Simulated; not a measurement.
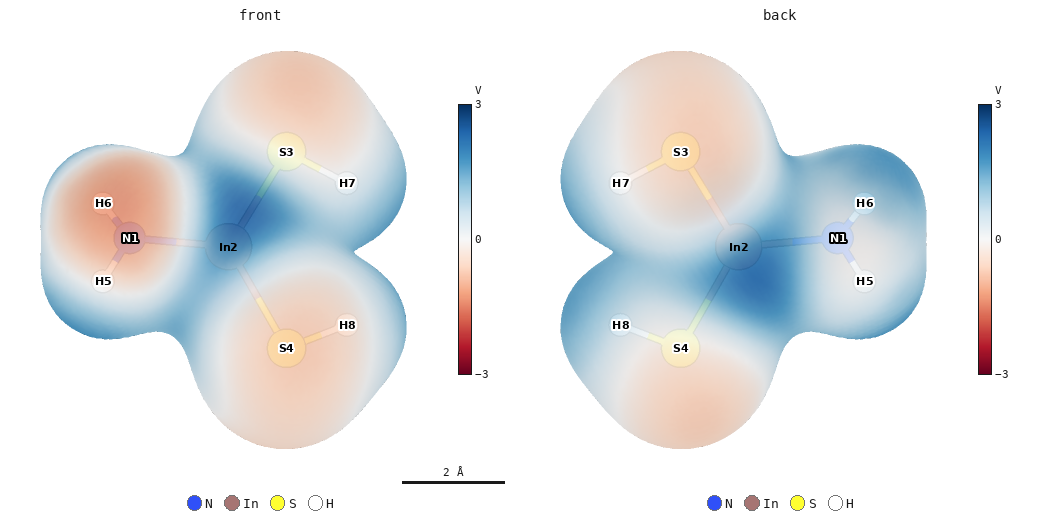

Figure. H$_{4}$InNS$_{2}$. The molecular electrostatic potential painted on the density surface at 0.002 e/bohr³, seen from the front and from behind; the colour scale runs from red (negative) to blue (positive).

Geometry: PBE0-D4/def2-TZVP; core potentials replace the inner electrons of In.

Method: RKS PBE0-D4/def2-TZVPP.

```csv
atom,x (Å),y (Å),z (Å)
N,-0.9576,1.7544,-0.3231
In,-0.0021,0.0180,0.0232
S,2.3637,-0.0702,-0.2287
S,-1.2383,-1.8365,0.8601
H,-1.9436,1.6978,-0.5332
H,-0.5167,2.3966,-0.9656
H,2.4460,-1.3441,0.1879
H,-0.1514,-2.6161,0.9794
```

Question: Describe the electrostatic potential map.

Answer: The most negative region (about −1.3 V) lies over N1, the most positive (about +2.3 V) over In2. N1 is a likely acceptor of a hydrogen bond.

The PBE0-D4/def2-TZVPP single point behind this (8 atoms in its input) took 2.3 s (wall time) on 4 threads of AMD EPYC 7R43. The host was shared, and the program was a development build.
